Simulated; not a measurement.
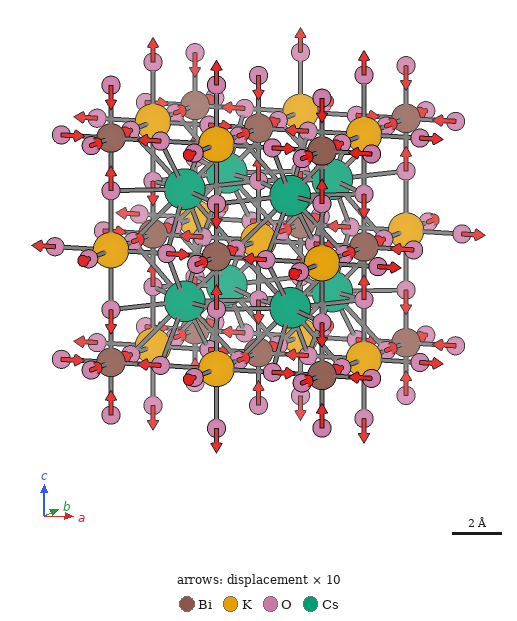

This is a relaxation of a crystal of Cs2KBiO6 (a generated structure, set up in Fm-3m). The starting structure is drawn; red arrows show the displacements, 10 times their true length.

Style: ball-and-stick. Shown: the conventional cell (4 times the calculation's cell), slightly off an axis. Lengths and directions refer to the drawn axes.

The start is a swapped structure.

Level of theory: DFT, PAW plane waves, PBE.

Input
```yaml
crystal:
  lattice:
    - [0.0, 4.649051, 4.649051]
    - [4.649051, 0.0, 4.649051]
    - [4.649051, 4.649051, 0.0]
  atoms:
    - { symbol: Bi, position: [0.0, 0.0, 0.0] }
    - { symbol: K, position: [0.5, 0.5, 0.5] }
    - { symbol: O, position: [0.765, 0.235, 0.235] }
    - { symbol: O, position: [0.235, 0.765, 0.235] }
    - { symbol: O, position: [0.235, 0.765, 0.765] }
    - { symbol: O, position: [0.765, 0.235, 0.765] }
    - { symbol: O, position: [0.235, 0.235, 0.765] }
    - { symbol: O, position: [0.765, 0.765, 0.235] }
    - { symbol: Cs, position: [0.25, 0.25, 0.25] }
    - { symbol: Cs, position: [0.75, 0.75, 0.75] }
  symmetry: { tolerance: 0.0003 }
kpoints:
  mp_grid: { grid: [6, 6, 6], shift: [0, 0, 0] }
magnetization:
  spin_polarized: false
scf:
  occupations: { method: fermi_dirac }
  lower_state_search: "off"
hamiltonian:
  pseudopotentials: { kind: paw }
  xc: pbe
basis:
  ecutwfc: 420
  fft_grid_basis: typed
relax:
  max_steps: 40
  f_tol: 0.03
output:
  forces: true
  stress: true
  eigenvalues: true
  bader: true
  populations: true
  elf: true
  write_potential: true
  volumetric_format: npy
  dos:
    e_range: [-12, 8]
    de: 0.05
    projected: { site_lists: { Bi: [Bi], Cs: [Cs], K: [K], O: [O] } }
checkpoint:
  read: saved_state
```

Command:
```bash
dft run input.yaml --threads 2 --pin off --max-ram 2560MiB --backend cpu --events-out ev --progress --plain --runs-dir out
```

Atoms of which element are displaced furthest, and by how much?

Answer. Oxygen: up to 0.11 Å, against 0.00 Å for bismuth.

What happened in the run?

Answer. The largest moves, 0.11 Å, are those of O3, O4, O5, O6, O7 and O8. O3 goes along −a. Bi and K and Cs stay in place. The cell doesn't change. Some distances before and after: Bi1–O3 2.185 → 2.079 Å, K2–O3 2.464 → 2.570 Å, O3–Cs10 3.290 → 3.297 Å. Bond angles that change, for instance: Cs9–O6–Cs9 175.1° → 171.5°. The space group stays Fm-3m (No. 225). Over 2 accepted moves (3 points after the start) the energy falls by 53.4 meV per atom. Largest force component: 1.5 eV/Å at the start, 0.018 eV/Å at the end. 1 step only repeated the SCF at the same geometry.

Timing: the run behind this (10 atoms in its input) took 90 s of wall time on 2 threads of Arm Neoverse N1, with a peak memory of 0.59 GiB. The host was shared, and the program was a development build.
